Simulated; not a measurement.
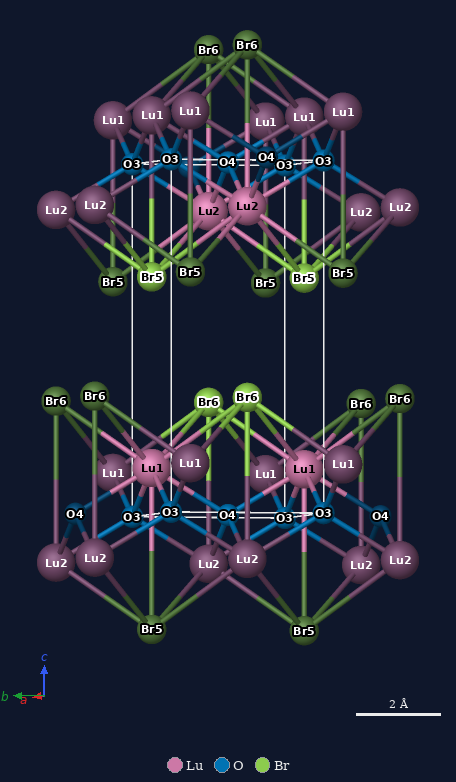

Fig. 1: The structure (ball-and-stick view of the cell of the calculation, seen at an oblique angle; neighbours outside the cell are drawn fainter; atoms are numbered from 1 in the order of the input).

**Single-point calculation, with input and output: LuBrO**

System: LuBrO (P4/nmm, 6 atoms in the cell).
Method: DFT r2SCAN, scalar-relativistic, plane waves, PAW, no spin polarisation.

Figures and captions count atoms from 1; the log counts them from 0 in places.

### Input file
```yaml
crystal:
  lattice:
    - [3.752207364, 0.0, 0.0]
    - [0.0, 3.752207364, 0.0]
    - [0.0, 0.0, 8.4092545341]
  atoms:
    - { symbol: Lu, position: [0.5, 0.0, 0.131366391] }
    - { symbol: Lu, position: [0.0, 0.5, 0.868633609] }
    - { symbol: O, position: [0.0, 0.0, 0.0] }
    - { symbol: O, position: [0.5, 0.5, 0.0] }
    - { symbol: Br, position: [0.5, 0.0, 0.6736715525] }
    - { symbol: Br, position: [0.0, 0.5, 0.3263284475] }
basis:
  ecutwfc: 500
  ecutrho_ratio: 4
kpoints:
  mp_grid: { grid: [8, 8, 4] }
hamiltonian:
  xc: r2scan
scf:
  occupations: { method: gaussian, width: 0.05 }
output:
  forces: true
  stress: true
  eigenvalues: true
  eigenstates:
    kpoints:
      - [0.0, 0.0, 0.0]
      - [0.007166188, 0.0, 0.0]
      - [-0.007166188, 0.0, 0.0]
      - [0.0, 0.007166188, 0.0]
      - [0.0, -0.007166188, 0.0]
      - [0.0, 0.0, 0.016060493]
      - [0.0, 0.0, -0.016060493]
      - [0.00506726, 0.00506726, 0.0]
      - [-0.00506726, -0.00506726, 0.0]
      - [0.00506726, 0.0, 0.011356484]
      - [-0.00506726, 0.0, -0.011356484]
      - [0.0, 0.00506726, 0.011356484]
      - [0.0, -0.00506726, -0.011356484]
      - [0.004137401, 0.004137401, 0.00927253]
      - [-0.004137401, -0.004137401, -0.00927253]
      - [0.0, 0.0, 0.0]
      - [0.007166188, 0.0, 0.0]
      - [-0.007166188, 0.0, 0.0]
      - [0.0, 0.007166188, 0.0]
      - [0.0, -0.007166188, 0.0]
      - [0.0, 0.0, 0.016060493]
      - [0.0, 0.0, -0.016060493]
      - [0.00506726, 0.00506726, 0.0]
      - [-0.00506726, -0.00506726, 0.0]
      - [0.00506726, 0.0, 0.011356484]
      - [-0.00506726, 0.0, -0.011356484]
      - [0.0, 0.00506726, 0.011356484]
      - [0.0, -0.00506726, -0.011356484]
      - [0.004137401, 0.004137401, 0.00927253]
      - [-0.004137401, -0.004137401, -0.00927253]
    de_dk: true
    e_range: [-3.008769177909, 3.008769177908]
```

Hardware: 8 threads of Arm Neoverse V2, 24 GiB of memory available, shared host.

Launched with:
```bash
dft run input.yaml --threads 8 --pin off --max-ram 15360MiB --backend cpu --events-out ev --progress --plain --runs-dir out
```

### The program's output
```
Engine: dft, aarch64-unknown-linux-gnu
Pseudopotentials: kind: paw
Pseudopotential: Lu, paw, valence charge 25, recommended cutoff 500 eV (meta_gga), Lu.paw
Pseudopotential: O, paw, valence charge 6, recommended cutoff 500 eV (meta_gga), O.paw
Pseudopotential: Br, paw, valence charge 7, recommended cutoff 500 eV (meta_gga), Br.paw
Functional definition: r2SCAN
  parameter k0 = 0.174
  parameter k1 = 0.065
  parameter a1 = 4.9479
  exchange = r2scan_x(k0 = k0, k1 = k1, a1 = a1)
  correlation = r2scan_c
Crystal: 6 atoms, lattice volume = 118.394 Å³
Basis set: ecut = 500 eV, 3047 PW (Γ), exchange–correlation on 120×120×256 points (64 copies of the dense FFT grid, shifted against one another)
Bands: 46, of which v1, the nominal top of the filled ones, is band 38 counted from 1 (37 counted from 0)
Symmetry: 16 space group operations
Space group: P4/nmm (ITA 129), of the structure as read, at distance tolerance 4.9e-5 Å
k-points: 45 of 256
Non-local potential: Lu, projectors of the file, l = 0: 3, l = 1: 2, l = 2: 2, l = 3: 3
Non-local potential: O, projectors of the file, l = 0: 2, l = 1: 2, l = 2: 1
Non-local potential: Br, projectors of the file, l = 0: 2, l = 1: 2, l = 2: 2
PAW form: soft (Blöchl's): semilocal exchange-correlation on the pseudo side does not see the compensation charge
PAW frozen core: Lu, regenerated for the run's functional (the file was generated under x = pbe(κ = 0.804, μ = 0.2195149727645171), c = pbe(β = 0.06672455060314922))
PAW frozen core: O, regenerated for the run's functional (the file was generated under x = pbe(κ = 0.804, μ = 0.2195149727645171), c = pbe(β = 0.06672455060314922))
PAW frozen core: Br, regenerated for the run's functional (the file was generated under x = pbe(κ = 0.804, μ = 0.2195149727645171), c = pbe(β = 0.06672455060314922))
PAW one-centre angular grid: Lu, 974 points (default); XC on 160 Gauss nodes
PAW one-centre angular grid: O, 302 points (default); XC on 160 Gauss nodes
PAW one-centre angular grid: Br, 302 points (default); XC on 160 Gauss nodes
Initial density: superposition of atomic densities (neutral atoms: chi_scale 0, normalization atom), corrected by the library's trained network
Initial wavefunctions: pseudopotential atomic-orbital guess
Functional: x = r2scan, c = r2scan; τ floored in thin density (d = 2e-4 eV/Å³)
SCF iter   1: F=—  HF=-36223.885925 eV  |F-HF|=—  |Δ(HF+E_count)|=         —  Δρ=8.01e-3  dr2=5.76e-2  dr2_τ=1.91e-1  ethr=1.77e-3  ⟨swp⟩=5.4  Hψ=8707  notcnv=0
preconditioner: auto → Resta (q_TF=auto, 2.534 Å⁻¹)  ε∞=4.8  [insulator: Δε(μ)=4.904 eV  Ē_g=14.816 eV  σ=0.050 eV  W_gap=1.00  n_scr=38 (ndim 8)  ℏωp=29.0 eV  f_vac=0.103  D(μ)=0.00/eV (n_scr^D=0)  ε∞_Penn≈4.8]
SCF iter   2: F=—  HF=-36223.976649 eV  |F-HF|=—  |Δ(HF+E_count)|=   9.07e-2  Δρ=5.61e-3  dr2=2.67e-2  dr2_τ=6.11e-3  ethr=7.58e-5  ⟨swp⟩=3.0  Hψ=4589  notcnv=0  defer=125
SCF iter   3: F=—  HF=-36223.958537 eV  |F-HF|=—  |Δ(HF+E_count)|=   1.81e-2  Δρ=3.20e-3  dr2=8.21e-3  dr2_τ=6.93e-4  ethr=3.51e-5  ⟨swp⟩=2.3  Hψ=3902  notcnv=0  defer=125
SCF iter   4: F=—  HF=-36223.958562 eV  |F-HF|=—  |Δ(HF+E_count)|=   2.49e-5  Δρ=5.75e-4  dr2=3.10e-4  dr2_τ=4.05e-5  ethr=1.08e-5  ⟨swp⟩=2.9  Hψ=4182  notcnv=0  defer=121
SCF iter   5: F=—  HF=-36223.958605 eV  |F-HF|=—  |Δ(HF+E_count)|=   4.32e-5  Δρ=1.49e-4  dr2=3.22e-5  dr2_τ=1.51e-6  ethr=4.08e-7  ⟨swp⟩=2.5  Hψ=3251  notcnv=0  defer=121
SCF iter   6: F=—  HF=-36223.958611 eV  |F-HF|=—  |Δ(HF+E_count)|=   6.46e-6  Δρ=9.50e-5  dr2=1.13e-5  dr2_τ=9.24e-7  ethr=4.24e-8  ⟨swp⟩=2.0  Hψ=3510  notcnv=0  defer=121
SCF iter   7: F=—  HF=-36223.958611 eV  |F-HF|=—  |Δ(HF+E_count)|=   2.85e-7  Δρ=1.76e-5  dr2=2.67e-7  dr2_τ=5.10e-8  ethr=1.49e-8  ⟨swp⟩=2.0  Hψ=3296  notcnv=0  defer=121
SCF iter   8: F=—  HF=-36223.958611 eV  |F-HF|=—  |Δ(HF+E_count)|=   1.71e-7  Δρ=4.18e-6  dr2=2.56e-8  dr2_τ=1.83e-9  ethr=3.51e-10  ⟨swp⟩=2.0  Hψ=3656  notcnv=0  defer=121
SCF iter   9: F=—  HF=-36223.958611 eV  |F-HF|=—  |Δ(HF+E_count)|=   1.53e-8  Δρ=1.51e-6  dr2=3.17e-9  dr2_τ=2.10e-10  ethr=3.37e-11  ⟨swp⟩=2.0  Hψ=3656  notcnv=0  defer=121
SCF iter  10: F=—  HF=-36223.958611 eV  |F-HF|=—  |Δ(HF+E_count)|=  8.95e-10  Δρ=3.41e-7  dr2=1.08e-10  dr2_τ=1.52e-11  ethr=4.17e-12  ⟨swp⟩=2.0  Hψ=3206  notcnv=0  defer=121
SCF iter  11: F=-36223.958611 eV  HF=-36223.958611 eV  |F-HF|=1.46e-11  |Δ(HF+E_count)|=  4.37e-11  Δρ=8.83e-8  dr2=9.64e-12  dr2_τ=9.12e-13  ethr=1.00e-12  ⟨swp⟩=11.9  Hψ=14141  notcnv=0
SCF 1 converged in 11 iterations: F = -36223.958611 eV  dr2 = 9.64e-12
  greatest PAW one-centre occupation: 0.996 electrons in one spin orbital (limit 2), on the Lu atom at site 1 (counted from 0), in its partial waves of l = 0
```

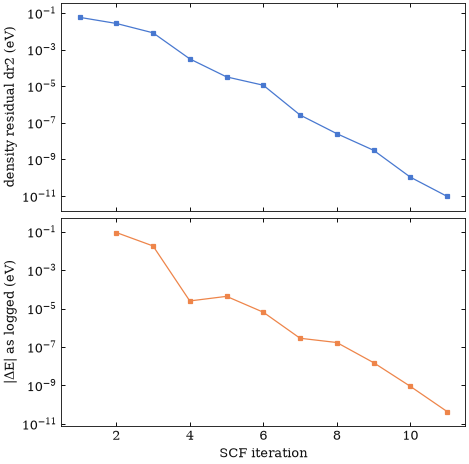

Fig. 2: Convergence of the self-consistent field: density residual dr2 and size of the energy change against the SCF iteration. The residual falls at every step.

```
NSCF: frozen V_eff on 30 k-points
SCF converged after 11 iterations
Free energy (F): -36223.958611 eV
Harris-Foulkes:  -36223.958611 eV  (|F-HF|=1.46e-11)
Internal energy: -36223.958611 eV  (E = F + TS)
E sigma→0 (E₀):  -36223.958611 eV
Fermi energy:    10.174835 eV
--- Per-component energies (eV) ---
  E_band       = -171.919088
  E_kinetic    = 1464.935234
  E_local      = -21716.199210  (includes V_loc(G=0)·N_el)
  E_nonlocal   = 1376.339996
  E_hartree    = 9522.934192
  E_xc         = -1082.358108
  E_vxc        = -1030.965468  (∫ρ·V_xc dr)
  E_paw        = -19627.679644  (= ΣΔE_a)
  E_vpaw       = 631.370392  (= ΣTr[D̂ρ^β])
  E_aug_tail   = 0.001997  (compensation charges beyond the density's cutoff)
  E_vtau       = 56.729813  (kinetic-family band-sum trace: ∫τ·v_τ [+ j·A + Jᵃ·Aᵃ] dr)
  E_ewald      = -6162.907845
  E_core_change = 0.974777  (= ΣΔE_core)
  E_smearing   = -0.000000  (= −TS)
  E_closure    = 0.000000  (closes the sum)
  Σ components = -36223.958611   (vs F -36223.958611, Δ=0.00e0)
--- Forces (eV/Å), atoms counted from 1 ---
  atom   1  Lu     0.00000000     0.00000000     0.01125718
  atom   2  Lu     0.00000000     0.00000000    -0.01125718
  atom   3  O      0.00000000     0.00000000     0.00000000
  atom   4  O      0.00000000     0.00000000     0.00000000
  atom   5  Br     0.00000000     0.00000000    -0.00548352
  atom   6  Br     0.00000000     0.00000000     0.00548352
  max |Σ_I F_I| component: 0.00e0 eV/Å
--- Stress (GPa, compression-positive) ---
        0.513008       0.000000       0.000000
        0.000000       0.513008       0.000000
        0.000000       0.000000       0.709212
  P = ⅓ Tr σ = 0.5784 GPa (5.784 kbar)
--- Band table (eV; the first three rows and the last of 45) ---
  k-point 0: bands = ["-47.5149", "-47.4877", "-18.0932", "-17.6126", "-17.6126", "-17.5997", "-17.4467", "-17.4467", "-9.9298", "-9.4555", "-6.1912", "-6.0375", "3.5448", "4.1656", "4.1656", "4.6958", "5.1464", "5.1464", "5.1860", "5.4228", "5.4242", "5.4473", "5.4473", "5.4729", "5.4729", "5.4794", "5.5058", "5.5058", "5.5082", "5.6047", "5.7789", "6.8087", "6.8087", "6.9366", "6.9366", "7.6746", "7.6746", "7.7661", "12.5836", "12.7915", "13.8687", "14.0563", "14.9604", "15.6470", "15.9702", "16.8621"]
  k-point 1: bands = ["-47.5149", "-47.4877", "-18.0932", "-17.6126", "-17.6126", "-17.5997", "-17.4467", "-17.4467", "-9.9289", "-9.4555", "-6.2356", "-5.9916", "3.4419", "4.1658", "4.1658", "4.6957", "5.1446", "5.1446", "5.2768", "5.4067", "5.4228", "5.4457", "5.4457", "5.4737", "5.4737", "5.4794", "5.5076", "5.5076", "5.5083", "5.6045", "6.0429", "6.7137", "6.7137", "7.0892", "7.0892", "7.4480", "7.6150", "7.6150", "12.6636", "12.9959", "13.9313", "14.0577", "15.0318", "15.6437", "15.7767", "16.3831"]
  k-point 2: bands = ["-47.5148", "-47.4877", "-18.0931", "-17.6126", "-17.6126", "-17.5998", "-17.4467", "-17.4467", "-9.9281", "-9.4554", "-6.2675", "-5.9583", "3.3535", "4.1659", "4.1659", "4.6956", "5.1428", "5.1428", "5.3445", "5.3794", "5.4228", "5.4443", "5.4443", "5.4744", "5.4744", "5.4794", "5.5084", "5.5094", "5.5094", "5.6043", "6.6626", "6.6647", "6.6647", "6.7983", "7.2236", "7.2236", "7.5275", "7.5275", "12.8172", "13.1038", "14.0032", "14.0591", "15.4158", "15.5915", "15.6403", "15.6779"]
  k-point 44: bands = ["-47.4924", "-47.4924", "-18.1035", "-18.1035", "-17.7111", "-17.7111", "-17.5479", "-17.5479", "-8.9984", "-8.9984", "-5.6797", "-5.6797", "3.4047", "3.4047", "4.8448", "4.8448", "5.1072", "5.1072", "5.1627", "5.1627", "5.3647", "5.3647", "5.4374", "5.4374", "5.4599", "5.4599", "5.4713", "5.4713", "5.4893", "5.4893", "5.5767", "5.5767", "6.7508", "6.7508", "6.9756", "6.9756", "7.1624", "7.1624", "13.1909", "13.1909", "14.6596", "14.6596", "14.8107", "14.8107", "15.3549", "15.3549"]
```

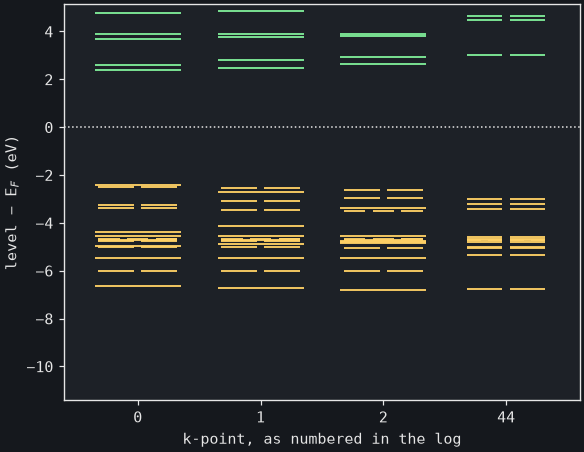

Fig. 3: Kohn–Sham levels near the Fermi level (dotted) at the few k-points that the log prints; levels within 0.02 eV of each other stand side by side. Among these points the highest filled and lowest empty levels are 4.82 eV apart, which is the gap on the mesh.

### Results in brief

- outcome: converged
- space group (tolerance 0.01 Å): P4/nmm (129)
- electrons treated: 76
- free energy: −36223.9586 eV
- Fermi energy: 10.175 eV
- gap on the k-point mesh: 4.82 eV
- pressure: 0.58 GPa
- largest force (length of the vector): 0.011 eV/Å
- wall time: 7.1 s (CPU time 54 s)
- peak memory: 0.95 GiB
